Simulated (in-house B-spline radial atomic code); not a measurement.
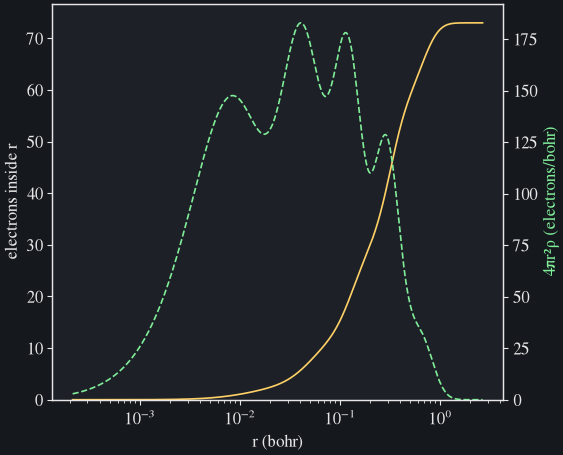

System: the plutonium ion Pu²¹⁺, configuration [Xe] 4f14 5d5 (open shells shared over both j by 2j + 1). Theory: Dirac-Hartree-Fock, average of configuration, Fermi nucleus, basis-set limit (computed with an in-house B-spline radial code).

The plot shows the number of electrons inside radius r (solid) and the radial density 4πr²ρ (dashed).

Question: Read the plot.

Answer: The count levels off at 73 electrons. Half of them lie within 0.257 bohr, 90 % within 0.686 bohr and 99 % within 1.09 bohr. The radial density has minima at 0.018, 0.072 and 0.20 bohr, where the count stands at 2.1, 10.9 and 30.1; these part the shells that the density resolves.

A run of the calculation behind this took 1.3 s of wall time on one thread (processor not recorded).
